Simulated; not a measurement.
# Li on one face of a Mg slab

A Mg(0001) slab of 4 atomic planes with 0.25 of a monolayer of Li on its upper face alone (a = 3.190 Å in the plane for the 1 × 1 cell; the run's own cell, to which the k-points belong, is 2 × 2). Each panel weighs the states by their share in the outer region on that side and the vacuum beyond, unfolded onto the zone of the 1 × 1 surface cell. Computed with PBE (a plane-wave cutoff of 420 eV and 6 × 6 × 1 k-points). Zero is the Fermi level.

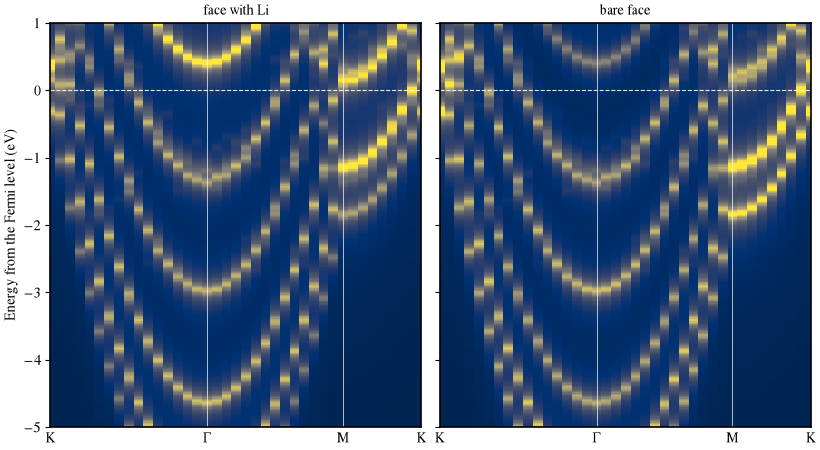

Some levels keep to one side. This one, for example, has over 60 % of the weight in the outer layers of one face and under 10 % in those of the other:

| held by | point | energy (eV) | share there (%) | share at the other face (%) |
| --- | --- | --- | --- | --- |
| bare face | K | 0.36 | 79 | 7 |

The region with Li holds one atomic plane of Mg and that of the other face two, so Mg's own bands carry less weight in the former. For comparison, half of the levels shown have more than 34 % of their weight in the outer layers with Li and more than 40 % in those of the other face. In so thin a slab bulk bands appear as separate lines too, which reach both faces. For this picture levels are drawn 120 meV wide (full width at half height); bright means much weight. Each panel has its own colour scale. Spin–orbit coupling is left out.

Cost of the run (SCF, states at listed k-points and DOS, PBE, LiMg16, 17 atoms, k-mesh 6×6×1, cutoff 420 eV): 52 s of wall time on 8 threads of Intel Xeon at 2.60GHz (Ice Lake), shared host.
